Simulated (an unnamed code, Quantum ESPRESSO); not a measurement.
# The work function of Pt(111), 5 layers, level by level, part 2 of 6

Aim: the work function of each face of Pt(111), 5 layers, and how it moves with functional, pseudopotentials and boundary condition.

Quantum ESPRESSO 7.5; plane-wave DFT, PBE, GBRV ultrasoft pseudopotentials; geometry and cross-check by the unnamed code with PAW datasets.

So far. Step 2 (Geometry from the unnamed code): The relaxation lowers the energy by 11 meV an atom. Held were the atoms numbered 3; the forces quoted are those on the free ones.

## 3. Self-consistent run

One self-consistent run gives the Fermi level and the density from which pp.x builds the potential.

Level of this step: plane-wave DFT, PBE, GBRV ultrasoft pseudopotentials (Quantum ESPRESSO 7.5).

scf.in reads:

```
&control
  prefix = 'scf'
  outdir = './out'
  pseudo_dir = './pseudo'
  calculation = 'scf'
  tprnfor = .true.
/
&system
  ibrav = 0
  nat = 5
  ntyp = 1
  ecutwfc = 40
  ecutrho = 200
  occupations = 'smearing'
  smearing = 'mv'
  degauss = 0.02
/
&electrons
  conv_thr = 1e-07
  mixing_beta = 0.4
  electron_maxstep = 120
  mixing_mode = 'local-TF'
/
ATOMIC_SPECIES
  Pt  195.0840  pt_pbe_v1.4.uspp.F.UPF
CELL_PARAMETERS angstrom
  2.77185858225975 0.00000000002887 0.00000000000000
  1.38592929110487 2.40049994794929 0.00000000000000
  0.00000000000000 0.00000000000000 25.05285222090000
ATOMIC_POSITIONS crystal
  Pt  0.666666666667 0.666666666667 0.314092404778
  Pt  0.000000000000 -0.000000000000 0.407658764096
  Pt  0.333333333333 0.333333333333 0.500000000000
  Pt  0.666666666667 0.666666666667 0.592341264546
  Pt  -0.000000000000 0.000000000000 0.685907670276
K_POINTS automatic
  12 12 1 0 0 0
```

Launch:

```
> OMP_NUM_THREADS=1 mpirun -n 4 pw.x -nk 4 -in scf.in > scf.out
```

The program printed:

```text
Program PWSCF v.7.5 starts
[citation notice left out]

     Parallel version (MPI & OpenMP), running on       4 processor cores
     Number of MPI processes:                 4
     Threads/MPI process:                     1

     MPI processes distributed on     1 nodes
[...]
Current dimensions of program PWSCF are:
     Max number of different atomic species (ntypx) = 10
     Max number of k-points (npk) =  40000
     Max angular momentum in pseudopotentials (lmaxx) =  4
     Message from routine setup:
     using ibrav=0 with symmetry is DISCOURAGED, use correct ibrav instead

     K-points division:     npool     =       4
     Subspace diagonalization in iterative solution of the eigenvalue problem:
     a serial algorithm will be used

     G-vector sticks info
     --------------------
     sticks:   dense  smooth     PW     G-vecs:    dense   smooth      PW
     Sum         379     301     97                53811    38531    7129

     Using Slab Decomposition

     bravais-lattice index     =            0
     lattice parameter (alat)  =       5.2381  a.u.
     unit-cell volume          =    1124.9327 (a.u.)^3
     number of atoms/cell      =            5
     number of atomic types    =            1
     number of electrons       =        80.00
     number of Kohn-Sham states=           48
     kinetic-energy cutoff     =      40.0000  Ry
     charge density cutoff     =     200.0000  Ry
     scf convergence threshold =      1.0E-07
     mixing beta               =       0.4000
     number of iterations used =            8  local-TF  mixing
     Exchange-correlation=  SLA  PW   PBX  PBC
                           (   1   4   3   4   0   0   0)

     celldm(1)=   5.238054  celldm(2)=   0.000000  celldm(3)=   0.000000
     celldm(4)=   0.000000  celldm(5)=   0.000000  celldm(6)=   0.000000

     crystal axes: (cart. coord. in units of alat)
               a(1) = (   1.000000   0.000000   0.000000 )
               a(2) = (   0.500000   0.866025   0.000000 )
               a(3) = (   0.000000   0.000000   9.038287 )

     reciprocal axes: (cart. coord. in units 2 pi/alat)
               b(1) = (  1.000000 -0.577350  0.000000 )
               b(2) = ( -0.000000  1.154701  0.000000 )
               b(3) = (  0.000000  0.000000  0.110640 )

     PseudoPot. # 1 for Pt read from file:
     ./pseudo/pt_pbe_v1.4.uspp.F.UPF
     Pseudo is Ultrasoft + core correction, Zval = 16.0
     Generated by new atomic code, or converted to UPF format
     Using radial grid of  985 points,  6 beta functions with:
                l(1) =   0
                l(2) =   0
                l(3) =   1
                l(4) =   1
                l(5) =   2
                l(6) =   2
     Q(r) pseudized with  8 coefficients,  rinner =    1.300   1.300   1.300
                                                       1.300   1.300

     atomic species   valence    mass     pseudopotential
     Pt               16.00   195.08400     Pt( 1.00)

     12 Sym. Ops., with inversion, found ( 6 have fractional translation)

   Cartesian axes

     site n.     atom                  positions (alat units)
         1        Pt     tau(   1) = (   1.0000000   0.5773503   2.8388572  )
         2        Pt     tau(   2) = (   0.0000000   0.0000000   3.6845367  )
         3        Pt     tau(   3) = (   0.5000000   0.2886751   4.5191433  )
         4        Pt     tau(   4) = (   1.0000000   0.5773503   5.3537501  )
         5        Pt     tau(   5) = (   0.0000000   0.0000000   6.1994301  )

     number of k points=    19  Marzari-Vanderbilt smearing, width (Ry)=  0.0200
                       cart. coord. in units 2pi/alat
        k(    1) = (   0.0000000   0.0000000   0.0000000), wk =   0.0138889
        k(    2) = (  -0.0000000   0.0962250   0.0000000), wk =   0.0833333
        k(    3) = (  -0.0000000   0.1924501   0.0000000), wk =   0.0833333
        k(    4) = (  -0.0000000   0.2886751   0.0000000), wk =   0.0833333
        k(    5) = (  -0.0000000   0.3849002   0.0000000), wk =   0.0833333
        k(    6) = (  -0.0000000   0.4811252   0.0000000), wk =   0.0833333
        k(    7) = (   0.0000000  -0.5773503   0.0000000), wk =   0.0416667
        k(    8) = (   0.0833333   0.1443376   0.0000000), wk =   0.0833333
        k(    9) = (   0.0833333   0.2405626   0.0000000), wk =   0.1666667
        k(   10) = (   0.0833333   0.3367877   0.0000000), wk =   0.1666667
[...]
k(   19) = (   0.3333333  -0.5773503   0.0000000), wk =   0.0277778

     Dense  grid:    53811 G-vectors     FFT dimensions: (  24,  24, 216)

     Smooth grid:    38531 G-vectors     FFT dimensions: (  24,  24, 192)

     Initial potential from superposition of free atoms

     starting charge      77.4999, renormalised to      80.0000

     negative rho (up, down):  9.323E-01 0.000E+00
     Starting wfcs are   60 randomized atomic wfcs

     Self-consistent Calculation

     iteration #  1     ecut=    40.00 Ry     beta= 0.40
     Davidson diagonalization with overlap
     ethr =  1.00E-02,  avg # of iterations =  5.5

     negative rho (up, down):  8.798E-01 0.000E+00

     total energy              =   -1053.59406264 Ry
     estimated scf accuracy    <      12.20655687 Ry

     iteration #  2     ecut=    40.00 Ry     beta= 0.40
[...]
negative rho (up, down):  8.584E-01 0.000E+00

[...]
total energy              =   -1053.29550821 Ry
     estimated scf accuracy    <       1.88462980 Ry

     iteration #  3     ecut=    40.00 Ry     beta= 0.40
[...]
negative rho (up, down):  8.619E-01 0.000E+00

[...]
total energy              =   -1053.35109450 Ry
     estimated scf accuracy    <       0.20911808 Ry

     iteration #  4     ecut=    40.00 Ry     beta= 0.40
[...]
negative rho (up, down):  8.712E-01 0.000E+00

[...]
total energy              =   -1053.38718031 Ry
     estimated scf accuracy    <       0.00596770 Ry

     iteration #  5     ecut=    40.00 Ry     beta= 0.40
[...]
negative rho (up, down):  8.859E-01 0.000E+00

[...]
total energy              =   -1053.38699990 Ry
     estimated scf accuracy    <       0.00238195 Ry

     iteration #  6     ecut=    40.00 Ry     beta= 0.40
[...]
negative rho (up, down):  8.878E-01 0.000E+00

[...]
total energy              =   -1053.38689945 Ry
     estimated scf accuracy    <       0.00126370 Ry

     iteration #  7     ecut=    40.00 Ry     beta= 0.40
[...]
negative rho (up, down):  8.872E-01 0.000E+00

[...]
total energy              =   -1053.38685042 Ry
     estimated scf accuracy    <       0.00104773 Ry

     iteration #  8     ecut=    40.00 Ry     beta= 0.40
[...]
negative rho (up, down):  8.830E-01 0.000E+00

[...]
total energy              =   -1053.38655201 Ry
     estimated scf accuracy    <       0.00097080 Ry

     iteration #  9     ecut=    40.00 Ry     beta= 0.40
[...]
negative rho (up, down):  8.822E-01 0.000E+00

[...]
total energy              =   -1053.38649066 Ry
     estimated scf accuracy    <       0.00057437 Ry

     iteration # 10     ecut=    40.00 Ry     beta= 0.40
[...]
negative rho (up, down):  8.704E-01 0.000E+00

[...]
total energy              =   -1053.38578141 Ry
     estimated scf accuracy    <       0.00049799 Ry

     iteration # 11     ecut=    40.00 Ry     beta= 0.40
[...]
negative rho (up, down):  8.706E-01 0.000E+00

[...]
total energy              =   -1053.38582501 Ry
     estimated scf accuracy    <       0.00002893 Ry

     iteration # 12     ecut=    40.00 Ry     beta= 0.40
[...]
negative rho (up, down):  8.706E-01 0.000E+00

[...]
total energy              =   -1053.38582335 Ry
     estimated scf accuracy    <       0.00000589 Ry

     iteration # 13     ecut=    40.00 Ry     beta= 0.40
[...]
negative rho (up, down):  8.710E-01 0.000E+00

[...]
total energy              =   -1053.38582299 Ry
     estimated scf accuracy    <       0.00000190 Ry

     iteration # 14     ecut=    40.00 Ry     beta= 0.40
[...]
negative rho (up, down):  8.708E-01 0.000E+00

[...]
total energy              =   -1053.38582324 Ry
     estimated scf accuracy    <       0.00000026 Ry

     iteration # 15     ecut=    40.00 Ry     beta= 0.40
[...]
negative rho (up, down):  8.707E-01 0.000E+00

[...]
End of self-consistent calculation

          k = 0.0000 0.0000 0.0000 (  4751 PWs)   bands (ev):

   -45.8910 -45.6888 -45.6302 -45.6302 -45.5871 -45.5261 -45.5261 -45.5223
   -45.5223 -45.0995 -45.0995 -45.0994 -45.0994 -44.9661 -44.9655  -2.6147
    -1.6245  -0.6296   0.0251   0.0520   3.0348   3.1534   3.3833   3.3833
     3.5306   3.5306   3.6071   3.6426   3.6426   4.0852   4.0852   4.0956
     4.0956   4.6204   5.4261   5.4261   5.6827   5.6827   6.1613   6.1613
     6.7322   6.7322   6.8210   6.9784   6.9784   7.4628  12.0069  12.4796

          k =-0.0000 0.0962 0.0000 (  4823 PWs)   bands (ev):

   -45.8845 -45.6952 -45.6450 -45.6367 -45.5917 -45.5478 -45.5456 -45.5322
   -45.5280 -45.1237 -45.1236 -45.1055 -45.1054 -44.9635 -44.9630  -2.3684
    -1.3832  -0.3856   0.2576   0.2970   2.9362   2.9997   3.2337   3.4553
     3.5346   3.5631   3.6339   3.6706   3.8239   3.9471   4.0263   4.2439
     4.2713   4.2979   5.2480   5.2882   5.6886   5.6944   5.8951   6.0955
     6.1522   6.6358   6.7277   6.9872   7.7943   8.6204  12.1743  12.6654

          k =-0.0000 0.1925 0.0000 (  4827 PWs)   bands (ev):

   -45.8673 -45.7427 -45.6556 -45.6542 -45.6268 -45.6149 -45.5760 -45.5488
   -45.5435 -45.1891 -45.1889 -45.1218 -45.1217 -44.9565 -44.9562  -1.6799
    -0.7300   0.2503   0.8474   0.9369   2.4774   2.7751   2.8862   3.1503
     3.3727   3.5629   3.7297   3.8310   3.9842   4.0603   4.0823   4.3419
     4.6147   4.7634   4.8262   5.1731   5.1823   5.4324   5.6570   6.1235
     6.1245   6.7090   7.0070   7.2685   8.8118  10.1432  12.6545  13.2206

          k =-0.0000 0.2887 0.0000 (  4815 PWs)   bands (ev):

   -45.8492 -45.8278 -45.7078 -45.7002 -45.6779 -45.6459 -45.5877 -45.5713
   -45.5646 -45.2769 -45.2767 -45.1440 -45.1439 -44.9472 -44.9471  -0.7416
     0.0538   0.8152   1.2993   1.5542   1.9063   2.4572   2.7757   2.8913
     3.2766   3.5214   3.7075   3.9482   4.1018   4.3079   4.3726   4.6765
     4.8967   4.9983   5.1215   5.4382   5.4866   5.6855   5.8854   6.1484
     6.4695   6.6777   7.0273   7.9280   9.7124  11.6719  13.3961  14.0635

          k =-0.0000 0.3849 0.0000 (  4819 PWs)   bands (ev):

   -45.9161 -45.8586 -45.7979 -45.7426 -45.7015 -45.6395 -45.5986 -45.5937
   -45.5857 -45.3625 -45.3622 -45.1661 -45.1660 -44.9382 -44.9380  -0.0051
     0.4938   0.8213   1.2100   1.4405   1.5525   2.0449   2.7613   3.1188
     3.4794   3.6208   3.8576   3.9348   4.5497   4.6654   5.0283   5.1195
     5.4119   5.8886   5.9080   5.9731   6.1483   6.3851   6.5615   6.6164
     6.7552   6.9011   7.0680   8.6238  10.5539  13.0105  14.4233  15.1563

          k =-0.0000 0.4811 0.0000 (  4823 PWs)   bands (ev):

   -45.9803 -45.8994 -45.8632 -45.7354 -45.7187 -45.6402 -45.6101 -45.6081
   -45.6011 -45.4230 -45.4223 -45.1822 -45.1821 -44.9316 -44.9315   0.1945
     0.4451   0.7722   0.9382   1.2238   1.3831   1.7728   2.6377   3.1043
     3.2156   3.7736   4.0565   4.3624   4.5674   5.3494   5.4723   5.9223
     6.3344   6.5236   6.8047   6.8427   6.9349   7.0216   7.1368   7.3995
     7.4264   7.6257   7.8200   9.5188  11.4888  13.0288  13.7307  14.4609

[...]
the Fermi energy is     7.0033 ev

!    total energy              =   -1053.38582328 Ry
     estimated scf accuracy    <       0.00000001 Ry
     smearing contrib. (-TS)   =      -0.00157942 Ry
     internal energy E=F+TS    =   -1053.38424386 Ry

     The total energy is F=E-TS. E is the sum of the following terms:
     one-electron contribution =   -7959.51396003 Ry
     hartree contribution      =    4007.73254831 Ry
     xc contribution           =    -284.31999512 Ry
     ewald contribution        =    3182.71716298 Ry

     convergence has been achieved in  15 iterations

     negative rho (up, down):  8.707E-01 0.000E+00

     Forces acting on atoms (cartesian axes, Ry/au):

     atom    1 type  1   force =     0.00000000    0.00000000    0.00186893
     atom    2 type  1   force =     0.00000000    0.00000000    0.00073836
     atom    3 type  1   force =     0.00000000    0.00000000    0.00000000
     atom    4 type  1   force =     0.00000000    0.00000000   -0.00073836
     atom    5 type  1   force =    -0.00000000    0.00000000   -0.00186893

     Total force =     0.002842     Total SCF correction =     0.000725
     SCF correction compared to forces is large: reduce conv_thr to get better values

[...]
=------------------------------------------------------------------------------=
   JOB DONE.
=------------------------------------------------------------------------------=
```

Numbers from this step:

```
free energy  : -14332.0443 eV
Fermi energy : 7.003 eV
```

The run needed 15 iterations to bring the estimated error under 1e-07 Ry; the largest force on any atom, held or free, is 0.05 eV/Å.

## 4. Potential by pp.x

The vacuum level is read from the electrostatic potential (plot_num = 11), averaged over planes.

pot.in reads:

```
&inputpp
  prefix = 'scf'
  outdir = './out'
  filplot = 'pot.dat'
  plot_num = 11
/
```

Launch:

```
> OMP_NUM_THREADS=1 mpirun -n 4 pp.x -in pot.in > pot.out
```

The program printed:

```text
[banner, memory and clock lines left out]
Program POST-PROC v.7.5 starts

          URL

     ./out/scf.save/

     IMPORTANT: XC functional enforced from input :
     Exchange-correlation= PBE
                           (   1   4   3   4   0   0   0)
     Any further DFT definition will be discarded
     Please, verify this is what you really want

     negative rho (up, down):  8.707E-01 0.000E+00

     Calling punch_plot, plot_num =  11
     Writing data to file  pot.dat
     Message from routine chdens:
     namelist plot not found or invalid, exiting
```

This step gave:

```
work function of the upper face                                       : 5.738 eV
slope of the potential above                                          : 1.63e-4 eV/Å
upper vacuum line continued to the top atoms, over the Fermi level    : 5.738 eV
work function of the lower face                                       : 5.738 eV
slope of the potential below                                          : -1.59e-4 eV/Å
lower vacuum line continued to the bottom atoms, over the Fermi level : 5.737 eV
```

The potential energy, planar mean oscillates, so the rows of the table below give means over windows of 2.32 Å about each position, cut where the curve ends. Its maxima inside the range that stand out by 2 % of the span (Å: eV): 9.0: 0.489, 11.4: -0.0286, 13.7: -0.0282, 16.0: 0.490. Its minima: 7.9: -25.0, 10.2: -25.3, 12.5: -25.4, 14.8: -25.3, 17.2: -25.0.

Electrostatic potential energy of an electron; zero at the Fermi level. Potential energy, planar mean against z; means over each step:

```
z (Å)  potential energy, planar mean (eV)
 1.16                                5.74
 3.48                                5.74
 5.80                                4.84
 8.12                               -11.4
10.44                               -11.9
12.76                               -12.0
15.08                               -11.8
17.40                               -10.9
19.72                                5.50
22.04                                5.74
24.36                                5.74
```

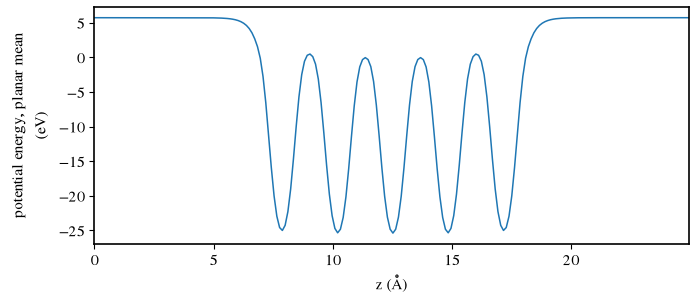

Potential energy, planar mean against z.

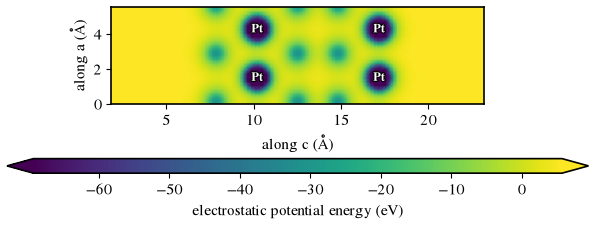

Electrostatic potential energy in the ca plane at fractional y = 0.000, with atoms of Pt within 0.2 Å of it. With pseudopotentials it is smooth inside the atoms' cores, unlike the true potential. The map starts off the cell's origin, so that atoms lie inside it. The far vacuum is left out of the map.

The vacuum is flat to 0.2 meV/Å, so its level is well defined. Inside the slab the curve depends on the local part of the pseudopotentials; only the vacuum level has a meaning of its own.

## 5. Planar and running averages

A running mean over one period damps the atomic wiggles and leaves the mean of this pseudopotential's potential.

avg.in reads:

```
1
pot.dat
1.0
443
3
4.2768528360
```

Launch:

```
> OMP_NUM_THREADS=1 average.x < avg.in > avg.out
```

The program printed:

```text
[banner, memory and clock lines left out]
Program AVERAGE v.7.5 starts

          URL

     Reading header from file  pot.dat
     Reading data from file  pot.dat
     Output written to file avg.dat

[...]
```

Read from the output:

```
average.x's running mean inside the slab, on the run's own zero                  : -4.967 eV
mean potential by an exact Fourier window inside the slab, on the run's own zero : -4.959 eV
```

The potential energy (planar mean) oscillates, so the rows of the table below give means over windows of 2.32 Å about each position, cut where the curve ends. Its maxima inside the range that stand out by 2 % of the span (Å: eV): 9.0: 0.487, 11.4: -0.0286, 13.6: -0.0921, 16.1: 0.475. Its minima: 7.9: -24.9, 10.2: -25.3, 12.6: -25.3, 14.9: -25.3, 17.2: -25.0.

Electrostatic potential energy of an electron; zero at the Fermi level; window 2.2632 Å. Potential energy against z; means over each step:

```
z (Å)  planar mean (eV)  running mean (eV)
 1.16              5.74               5.74
 3.48              5.74               5.73
 5.80              4.85               3.04
 8.12             -11.4              -10.7
10.44             -11.9              -11.8
12.76             -12.0              -12.0
15.08             -11.8              -11.7
17.40             -10.9              -9.13
19.72              5.50               4.81
22.04              5.74               5.74
24.36              5.74               5.74
```

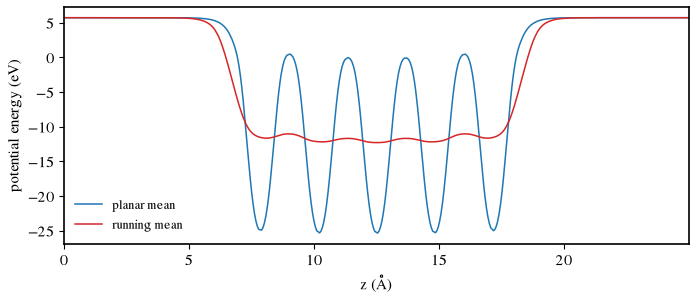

Potential energy, plotted against z.

Where the running mean is not flat inside, average.x's window, rounded to the grid, doesn't match the spacings there.

[end of part 2 of 6]

[Logs are printed without paths, hosts, clocks, repeated set-up lines and the standing remarks that a program may print on its own settings, such as how far it seeks lower states.]

[Hosts, paths, dates, database ids (printed as entryN), source tags and the programs' standing remarks are cut or masked in the printed files.]

[Maps of the electrostatic potential energy from the unnamed code leave out the sawtooth potential of an applied field or a dipole correction, so their vacuum need not be flat; planar profiles and work functions include it.]
